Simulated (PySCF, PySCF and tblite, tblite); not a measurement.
# C7H10O: conformers and averaged spectra, part 2 of 2

PySCF and tblite. Atoms count from 0.

## 8. Shieldings, conformer 3: wB97X-D/pcSseg-1 in acetone

What the job is given:

```
{"job": {"xc": "wB97X-D", "basis": "pcSseg-1", "solvent": "acetone", "kind": "nmr", "pop": false}, "charge": 0, "multiplicity": 1}
C     -1.061074     0.241452    -1.160864
C     -0.854002     0.171831     0.349875
C     -1.454932    -1.112198     0.918504
C      0.632270     0.267448     0.703406
C      1.605175    -0.596679    -0.073731
C      2.280347     0.424864    -0.619338
C      1.426467     1.428364     0.047996
O      1.348689     2.621103     0.082968
H     -2.122113     0.212700    -1.396819
H     -0.645315     1.162821    -1.562762
H     -0.575037    -0.598888    -1.653365
H     -1.353102     1.031565     0.810317
H     -0.980761    -1.983738     0.472766
H     -1.319313    -1.158511     1.996763
H     -2.520244    -1.156987     0.704994
H      0.759500     0.218207     1.788022
H      1.699678    -1.665567    -0.140696
H      3.125008     0.498533    -1.279693
```

The log of the run:

```text
coarse grid: 14888 points
cycle   1  E = -347.5967579131  dE =  1.530e+00  |g| = 7.936e-01  |ddm| = 3.767e+00
cycle   2  E = -347.4940676012  dE =  1.027e-01  |g| = 1.149e+00  |ddm| = 1.522e+00
cycle   3  E = -347.7227160422  dE = -2.286e-01  |g| = 6.992e-02  |ddm| = 9.268e-01
cycle   4  E = -347.7238497479  dE = -1.134e-03  |g| = 3.357e-02  |ddm| = 7.875e-02
cycle   5  E = -347.7241422576  dE = -2.925e-04  |g| = 5.538e-03  |ddm| = 3.876e-02
cycle   6  E = -347.7241555819  dE = -1.332e-05  |g| = 2.022e-03  |ddm| = 1.125e-02
cycle   7  E = -347.7241577292  dE = -2.147e-06  |g| = 8.034e-04  |ddm| = 5.472e-03
final grid: 143384 points
cycle   8  E = -347.7853274882  dE = -2.831e-04  |g| = 4.524e-03  |ddm| = 5.808e-02
cycle   9  E = -347.7853330402  dE = -5.552e-06  |g| = 2.469e-03  |ddm| = 1.026e-02
cycle  10  E = -347.7853342421  dE = -1.202e-06  |g| = 1.074e-03  |ddm| = 3.039e-03
cycle  11  E = -347.7853344959  dE = -2.538e-07  |g| = 5.479e-04  |ddm| = 1.203e-03
cycle  12  E = -347.7853345510  dE = -5.509e-08  |g| = 9.124e-05  |ddm| = 6.443e-04
cycle  13  E = -347.7853345554  dE = -4.331e-09  |g| = 3.171e-05  |ddm| = 2.201e-04
cycle  14  E = -347.7853345561  dE = -7.718e-10  |g| = 1.503e-05  |ddm| = 9.270e-05
converged SCF energy = -347.7853345561

GIAO shielding tensors (ppm)
atom      isotropic    diamagn.    paramagn.     s11        s22        s33       span
  0 C      166.591     249.088     -82.497    155.423    162.393    181.956     26.533
  1 C      158.436     245.723     -87.288    155.020    158.293    161.994      6.974
  2 C      165.005     247.533     -82.528    148.088    158.580    188.347     40.259
  3 C      113.649     250.846    -137.197     86.764    121.946    132.237     45.473
  4 C        4.285     254.871    -250.586   -141.747    -16.362    170.965    312.712
  5 C       38.474     257.958    -219.484    -57.317     49.040    123.698    181.015
  6 C      -18.091     251.093    -269.184    -91.589    -52.750     90.065    181.654
  7 O     -210.835     401.514    -612.349   -702.704   -267.713    337.910   1040.613
  8 H       30.785      30.328       0.456     26.674     28.415     37.265     10.591
  9 H       30.995      31.473      -0.478     26.116     29.710     37.160     11.044
 10 H       31.310      31.500      -0.191     27.799     30.052     36.078      8.279
 11 H       29.966      32.584      -2.617     26.195     28.022     35.682      9.486
 12 H       30.890      31.087      -0.197     27.071     29.409     36.191      9.120
 13 H       30.670      30.179       0.491     26.465     28.051     37.494     11.029
 14 H       30.628      29.706       0.922     26.290     28.287     37.307     11.017
 15 H       28.074      32.005      -3.932     25.918     27.662     30.641      4.723
 16 H       22.722      31.305      -8.583     16.739     24.497     26.929     10.190
 17 H       25.491      31.367      -5.875     23.980     24.673     27.822      3.842
```

Wall time 37 s (1 thread of Intel Xeon Platinum 8375C at 2.90GHz, shared host); peak memory 0.98 GiB.

This run: HOMO -9.18 eV, LUMO 0.40 eV; dipole 4.52 D.

## 9. Single-point energy, conformer 3: PBE0/def2-SVP in acetone

Changed since step 8:

```diff
@@ -1,2 +1,2 @@
-{"job": {"xc": "wB97X-D", "basis": "pcSseg-1", "solvent": "acetone", "kind": "nmr", "pop": false}, "charge": 0, "multiplicity": 1}
+{"job": {"xc": "PBE0", "basis": "def2-SVP", "solvent": "acetone", "kind": "sp"}, "charge": 0, "multiplicity": 1}
 C     -1.061074     0.241452    -1.160864
```

The log of the run:

```text
coarse grid: 14888 points
cycle   1  E = -347.1006270585  dE =  1.131e+00  |g| = 7.553e-01  |ddm| = 4.570e+00
cycle   2  E = -346.8539489414  dE =  2.467e-01  |g| = 1.362e+00  |ddm| = 2.464e+00
cycle   3  E = -347.2147041834  dE = -3.608e-01  |g| = 1.656e-01  |ddm| = 1.763e+00
cycle   4  E = -347.2211935080  dE = -6.489e-03  |g| = 4.131e-02  |ddm| = 2.142e-01
cycle   5  E = -347.2215813663  dE = -3.879e-04  |g| = 1.154e-02  |ddm| = 5.763e-02
cycle   6  E = -347.2216119967  dE = -3.063e-05  |g| = 3.883e-03  |ddm| = 1.739e-02
cycle   7  E = -347.2216154287  dE = -3.432e-06  |g| = 1.213e-03  |ddm| = 5.327e-03
final grid: 143384 points
cycle   8  E = -347.2809804172  dE = -2.462e-05  |g| = 1.259e-02  |ddm| = 5.167e-02
cycle   9  E = -347.2809132345  dE =  6.718e-05  |g| = 2.236e-02  |ddm| = 3.328e-02
cycle  10  E = -347.2810148470  dE = -1.016e-04  |g| = 2.278e-03  |ddm| = 2.267e-02
cycle  11  E = -347.2810160226  dE = -1.176e-06  |g| = 1.900e-04  |ddm| = 2.328e-03
cycle  12  E = -347.2810160301  dE = -7.489e-09  |g| = 7.900e-05  |ddm| = 3.330e-04
cycle  13  E = -347.2810160315  dE = -1.434e-09  |g| = 2.587e-05  |ddm| = 1.041e-04
cycle  14  E = -347.2810160317  dE = -1.521e-10  |g| = 8.280e-06  |ddm| = 3.830e-05
converged SCF energy = -347.2810160317
```

Wall time 13 s (1 thread of Intel Xeon Platinum 8375C at 2.90GHz, shared host); peak memory 0.67 GiB.

In short: HOMO -7.13 eV, LUMO -1.31 eV; dipole 4.20 D.

## 10. The ensemble: properties at wB97X-D/pcSseg-1 in acetone

What the job is given:

```
{"job": {"study": "conf", "smiles": "CC(C)[C@H]1C=CC1=O", "search": {"seed": 3851, "n_embed": 60, "ff_keep": 14, "window": 3.0, "nmax": 10, "temps": [180, 230, 298.15, 330, 400], "t_ref": 298.15, "order": 0.001}, "level": {"nmr": {"xc": "wB97X-D", "basis": "pcSseg-1", "solvent": "acetone"}, "sp": {"xc": "PBE0", "basis": "def2-SVP", "solvent": "acetone"}}, "kind": "conf"}, "charge": 0, "multiplicity": 1}
C     -1.264954    -1.411546     0.633148
C     -0.722732    -0.099171     0.070478
C     -1.561940     1.084992     0.543828
C      0.734170     0.102202     0.492749
C      1.776463    -0.796259    -0.142797
C      2.426786     0.187160    -0.780641
C      1.505506     1.217566    -0.260512
O      1.370785     2.400454    -0.374490
H     -1.223385    -1.403476     1.720436
H     -2.300105    -1.551024     0.330928
H     -0.686479    -2.258084     0.271312
H     -0.758543    -0.142511    -1.024692
H     -1.578487     1.127002     1.631042
H     -1.147749     2.017234     0.169411
H     -2.584940     0.991270     0.187277
H      0.800330     0.176514     1.580999
H      1.917387    -1.860662    -0.089030
H      3.289129     0.224655    -1.420970
```

The log of the run:

```text
conformer  sym    E(xTB)   E(DFT)   G(298.15 K)  weight  dipole/D
    1     C1      0.048    0.000    0.000   0.5488    4.189
    2     C1      0.000    0.355    0.486   0.2416    4.229
    3     C1      0.194    0.504    0.570   0.2097    4.200

mean shielding (ppm) by class
class atoms           180 K      230 K   298.15 K      330 K      400 K
  0 C  0            165.149    165.179     165.21    165.221     165.24
  1 C  1            153.019    153.427    153.782    153.901    154.098
  2 C  2            164.873    164.958    165.028    165.051    165.088
  3 C  3            113.945    113.981    114.009    114.017    114.031
  4 C  4              2.531      2.569      2.606       2.62      2.643
  5 C  5             39.726     39.667     39.615     39.597     39.566
  6 C  6            -17.924    -17.938     -17.95    -17.955    -17.961
  7 O  7           -212.847   -213.075   -213.254    -213.31   -213.398
  8 H  8,9,10        30.781     30.788     30.796     30.798     30.802
  9 H  11            30.244     30.216     30.192     30.184     30.171
 10 H  12,13,14      30.739     30.747     30.754     30.756      30.76
 11 H  15             28.44     28.406     28.377     28.368     28.352
 12 H  16            22.661     22.669     22.676     22.678     22.681
 13 H  17            25.526     25.526     25.527     25.527     25.527
```

The search (ETKDG and KDG, MMFF94s, GFN2-xTB) embedded 60 structures, kept 3 distinct ones after the force field and 3 after xTB; 3 were carried on (window 3.0 kcal/mol at the search's own energies). Energies: PBE0/def2-SVP in acetone with D3(BJ).

The conformers at 298 K:

| no. | group | mirror pair | ΔE xTB | ΔE DFT | ΔG | weight (%) | μ (D) | C0–C1–C3–C4 (°) | A, B, C (GHz) |
| --- | --- | --- | --- | --- | --- | --- | --- | --- | --- |
| 1 | C1 | no | 0.05 | 0.00 | 0.00 | 54.9 | 4.19 | 71 | 3.28, 1.74, 1.21 |
| 2 | C1 | no | 0.00 | 0.35 | 0.49 | 24.2 | 4.23 | -171 | 3.04, 1.84, 1.49 |
| 3 | C1 | no | 0.19 | 0.50 | 0.57 | 21.0 | 4.20 | -47 | 3.46, 1.59, 1.40 |

Energies in kcal/mol. ΔG holds xTB vibrations and rotation, symmetry numbers and mirror pairs.

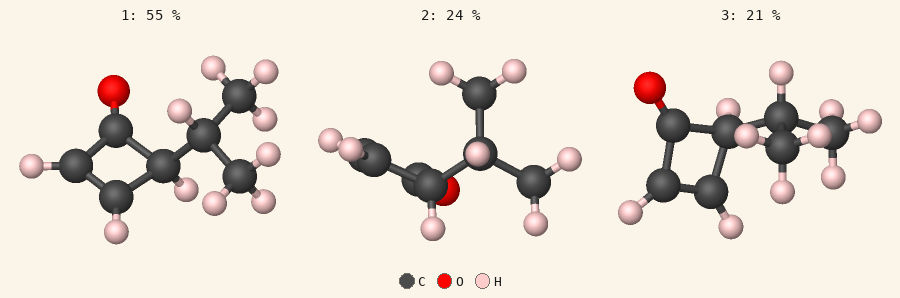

The conformers with their weights.

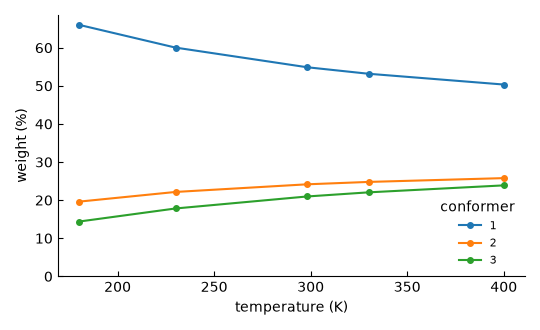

Weights against temperature.

Other ways of weighting, at the same temperature:

```
                                  scheme    1   2   3  mean μ (D)
                         DFT free energy   55  24  21        4.20
            DFT energy, symmetry counted   51  28  22        4.20
                        DFT energy alone   51  28  22        4.20
            xTB energy, symmetry counted   35  38  27        4.21
                         xTB free energy   39  34  27        4.21
                   lowest conformer only  100   0   0        4.19
                           equal weights   33  33  33        4.21
conformers found from three starts alone   72   0  28        4.19
```

Shifts against references run at the same level (1H TMS 31.81, 13C TMS 188.0 ppm of shielding), by class of atoms, at 298 K:

| atoms | environment | no. 1 | no. 2 | no. 3 | average |
| --- | --- | --- | --- | --- | --- |
| C6 | ketone carbonyl carbon | 205.8 | 206.0 | 206.0 | 205.9 |
| C4 | β carbon of a C=C–C=O unit | 185.5 | 186.5 | 183.7 | 185.3 |
| C5 | α carbon of a C=C–C=O unit | 148.0 | 148.2 | 149.5 | 148.3 |
| C3 | sp3 CH α to a carbonyl | 74.3 | 72.9 | 74.3 | 73.9 |
| C1 | sp3 CH | 37.2 | 31.4 | 29.5 | 34.2 |
| C2 | methyl carbon | 23.7 | 21.3 | 22.9 | 22.9 |
| C0 | methyl carbon | 22.9 | 23.7 | 21.4 | 22.7 |
| H16 | hydrogen on a β carbon of a C=C–C=O unit | 9.19 | 9.03 | 9.08 | 9.13 |
| H17 | hydrogen on an α carbon of a C=C–C=O unit | 6.29 | 6.23 | 6.32 | 6.28 |
| H15 | hydrogen on an sp3 CH α to a carbonyl | 3.18 | 3.74 | 3.73 | 3.43 |
| H11 | hydrogen on an sp3 CH | 1.40 | 1.91 | 1.84 | 1.61 |
| H12, H13, H14 | hydrogen on a methyl carbon | 1.13 | 0.86 | 1.08 | 1.05 |
| H8, H9, H10 | hydrogen on a methyl carbon | 1.05 | 1.12 | 0.78 | 1.01 |
| O7 | ketone oxygen | -211.1 (σ) | -220.3 (σ) | -210.8 (σ) | -213.3 (σ) |

Effective distances for nuclear Overhauser effects, ⟨r⁻⁶⟩^(−1/6) over all pairs of two classes (Å): H8···H11 2.60; H11···H12 2.60; H11···H15 2.69; H16···H17 2.83; H15···H16 2.86; H8···H15 2.98; H12···H15 2.99; H8···H12 3.06.

## 11. What came out

This closing draws on all 2 parts.

```
                                         quantity                                                value
                                       conformers  3; the first in weight is no. 1 (C1), 55 % at 298 K
                          root-mean-square dipole                                               4.20 D
averaged 13C shifts (wB97X-D/pcSseg-1 in acetone)      205.9, 185.3, 148.3, 73.9, 34.2, 22.9, 22.7 ppm
 averaged 1H shifts (wB97X-D/pcSseg-1 in acetone)               9.13, 6.28, 3.43, 1.61, 1.05, 1.01 ppm
```

What this shows: At 298 K conformer 1 holds 55 % of the ensemble (66 % at 180 K, 50 % at 400 K). xTB puts no. 2 lowest, DFT no. 1. Among conformers over 5 %, C1 differs by 7.6 ppm, while the average moves by 1.1 ppm from 180 to 400 K.
